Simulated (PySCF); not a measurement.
**What a change does: excited-state calculation on C2H9FGeSi**

System: C2H9FGeSi, SMILES C[Si](C)(F)[GeH3].
Method of run 1: TDDFT HF/def2-SVPD, vertical, gas phase, core orbitals frozen in the response (PySCF 2.14.0).

The geometry comes from this level: PBE0-D3(BJ)/def2-SVP. Text and figures count atoms from 1; the logs count them from 0 in places.

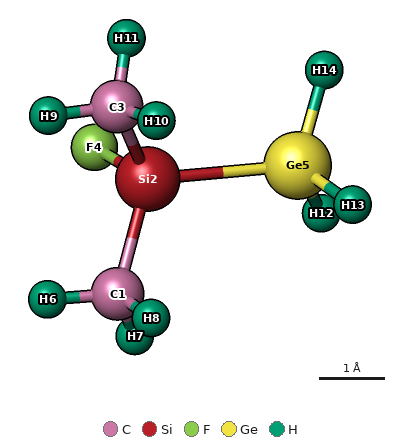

Figure 1. The structure (ball-and-stick view, seen at a tilt; atoms are numbered from 1 in the order of the input). Sticks mark near contacts. Bond lengths as drawn: C–H 1.10 Å, C–Si 1.87 Å, F–Si 1.64 Å, Ge–H 1.54 Å and Ge–Si 2.38 Å.

**Input, run 1**
```
{"job": {"kind": "uv", "xc": "HF", "basis": "def2-SVPD", "ip": true}, "charge": 0, "multiplicity": 1}
C     -1.221517    -1.364273    -0.128390
Si    -0.224444     0.215044    -0.118294
C     -0.870413     1.435591     1.139236
F     -0.369263     0.903760    -1.600802
Ge     2.094502    -0.218936     0.219350
H     -2.279571    -1.149091    -0.348081
H     -0.849445    -2.069095    -0.887090
H     -1.169594    -1.859942     0.854051
H     -1.954157     1.591514     1.020260
H     -0.688319     1.064238     2.160772
H     -0.366790     2.408847     1.038332
H      2.693368    -1.038157    -0.939901
H      2.300819    -1.026454     1.518939
H      2.900441     1.088373     0.350739
```

The first line tells a small driver script what to run in PySCF; the rest is the geometry in Å.

Launched with:
```bash
OMP_NUM_THREADS=1 python <driver script> task.json out
```

Hardware: 1 CPU thread, shared host.

**Output (run 1)**
```
final grid: 107336 points
cycle   1  E = -2544.2360097605  dE = -5.212e-01  |g| = 5.360e-01  |ddm| = 4.345e+00
cycle   2  E = -2544.3000508396  dE = -6.404e-02  |g| = 3.057e-01  |ddm| = 1.221e+00
cycle   3  E = -2544.3160150889  dE = -1.596e-02  |g| = 6.055e-02  |ddm| = 3.103e-01
cycle   4  E = -2544.3174103574  dE = -1.395e-03  |g| = 8.721e-03  |ddm| = 2.128e-01
cycle   5  E = -2544.3174470832  dE = -3.673e-05  |g| = 2.977e-03  |ddm| = 3.671e-02
cycle   6  E = -2544.3174501095  dE = -3.026e-06  |g| = 9.069e-04  |ddm| = 7.828e-03
cycle   7  E = -2544.3174504968  dE = -3.873e-07  |g| = 2.228e-04  |ddm| = 3.122e-03
cycle   8  E = -2544.3174505268  dE = -3.000e-08  |g| = 6.088e-05  |ddm| = 8.286e-04
cycle   9  E = -2544.3174505294  dE = -2.593e-09  |g| = 1.343e-05  |ddm| = 2.374e-04
cycle  10  E = -2544.3174505296  dE = -1.678e-10  |g| = 4.565e-06  |ddm| = 5.542e-05
converged SCF energy = -2544.3174505296

Static polarisability (au): isotropic 78.612, principal 69.064 78.427 88.346

Singlet excitations
state   eV       nm        f      main configurations
  1   7.7364    160.3   0.05859   H->L+3 0.70, H->L+7 0.13
  2   8.0974    153.1   0.10268   H->L+2 0.57, H->L+8 0.18, H->L+5 0.12
  3   8.3022    149.3   0.16620   H->L 0.89
  4   9.1223    135.9   0.56209   H->L+1 0.60, H->L+4 0.22
  5   9.4607    131.1   0.00305   H->L+6 0.56, H->L+4 0.10
  6   9.6072    129.1   0.05687   H-1->L+3 0.49
  7   9.6832    128.0   0.13278   H-1->L 0.30, H->L+5 0.26, H-1->L+1 0.17
  8   9.7262    127.5   0.13098   H->L+4 0.26, H->L+1 0.14
  9   9.7534    127.1   0.08422   H->L+5 0.18, H->L+4 0.12, H->L+8 0.10
 10   9.7619    127.0   0.04746   H-3->L 0.20, H-2->L+2 0.14, H-3->L+3 0.13

Triplet excitations (Tamm-Dancoff, eV): 6.4972 6.8598 7.5974 7.9608
Vertical ionisation energy (delta-SCF) = 9.3828 eV
```

For run 2 the input was changed thus:
```diff
-"xc": "HF"
+"xc": "PBE"
```

How does run 2 compare with run 1?

The total energies belong to different methods, so their difference says nothing on which is more stable or more accurate. The HOMO goes from −10.54 to −6.68 eV. The LUMO goes from 2.13 to −0.59 eV. The dipole moment goes from 2.09 to 1.98 D. The lowest excitation goes from 7.74 to 6.26 eV. The strongest computed line goes from 9.12 to 7.55 eV (the strongest in each run, whichever transition that is). The method changes from HF to PBE. Exact exchange removes part of the self-interaction error of semilocal functionals, which pushes filled and empty levels apart. The SCF takes 12 iterations against 10.

**Output (run 2)**
```
coarse grid: 51736 points
cycle   1  E = -2546.7504146197  dE = -5.297e-01  |g| = 8.663e-01  |ddm| = 4.697e+00
cycle   2  E = -2546.4554708051  dE =  2.949e-01  |g| = 1.512e+00  |ddm| = 2.066e+00
cycle   3  E = -2546.8766618879  dE = -4.212e-01  |g| = 2.569e-01  |ddm| = 1.507e+00
cycle   4  E = -2546.8879399116  dE = -1.128e-02  |g| = 5.170e-02  |ddm| = 2.782e-01
cycle   5  E = -2546.8884808944  dE = -5.410e-04  |g| = 1.917e-02  |ddm| = 9.628e-02
cycle   6  E = -2546.8885978699  dE = -1.170e-04  |g| = 2.809e-03  |ddm| = 3.360e-02
cycle   7  E = -2546.8885998953  dE = -2.025e-06  |g| = 8.375e-04  |ddm| = 6.011e-03
final grid: 107336 points
cycle   8  E = -2546.8886104650  dE =  1.199e-07  |g| = 1.344e-03  |ddm| = 8.686e-03
cycle   9  E = -2546.8886096832  dE =  7.818e-07  |g| = 2.411e-03  |ddm| = 5.241e-03
cycle  10  E = -2546.8886108939  dE = -1.211e-06  |g| = 3.121e-04  |ddm| = 2.952e-03
cycle  11  E = -2546.8886109182  dE = -2.425e-08  |g| = 2.368e-05  |ddm| = 4.498e-04
cycle  12  E = -2546.8886109182  dE = -8.231e-11  |g| = 4.237e-06  |ddm| = 2.947e-05
converged SCF energy = -2546.8886109182

Static polarisability (au): isotropic 89.320, principal 76.833 88.183 102.943

Singlet excitations
state   eV       nm        f      main configurations
  1   6.2600    198.1   0.06427   H->L+1 0.95
  2   6.3984    193.8   0.03073   H->L 0.94
  3   6.7278    184.3   0.03709   H->L+2 0.93
  4   7.0690    175.4   0.00075   H-1->L 0.92
  5   7.0831    175.0   0.06952   H->L+3 0.77, H->L+4 0.18
  6   7.1616    173.1   0.07215   H-1->L+1 0.91
  7   7.4603    166.2   0.01520   H-1->L+2 0.59, H->L+4 0.32
  8   7.5510    164.2   0.23671   H->L+4 0.41, H-1->L+2 0.35, H-2->L 0.10
  9   7.7039    160.9   0.00508   H->L+5 0.87
 10   7.7199    160.6   0.00065   H-3->L 0.77, H-3->L+1 0.10

Triplet excitations (Tamm-Dancoff, eV): 5.7137 6.0759 6.0973 6.5797
Vertical ionisation energy (delta-SCF) = 9.4511 eV
```

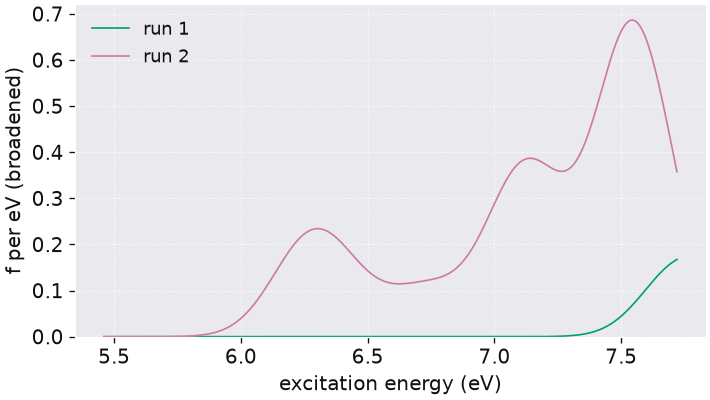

Figure 2. Absorption of the two runs from their computed states, each broadened by a Gaussian of 0.35 eV full width; the range ends where the shorter list of states ends.

**The two runs side by side**

| quantity | run 1 | run 2 |
| --- | --- | --- |
| outcome | converged | converged |
| total energy (hartree) | −2544.317451 | −2546.888611 |
| HOMO (eV) | −10.54 | −6.68 |
| LUMO (eV) | 2.13 | −0.59 |
| dipole moment (D) | 2.09 | 1.98 |
| lowest excitation (eV) | 7.74 | 6.26 |
| SCF iterations | 10 | 12 |
| strongest computed line (eV) | 9.12 | 7.55 |
| basis functions | 197 | 197 |
| wall time (shared host) | 25 s | 84 s |

For both runs: Spin–orbit coupling is left out, which matters for the heavy atoms.

Hardware used for the timed runs behind this: one thread of Arm Neoverse V2. The machines were shared with other jobs.
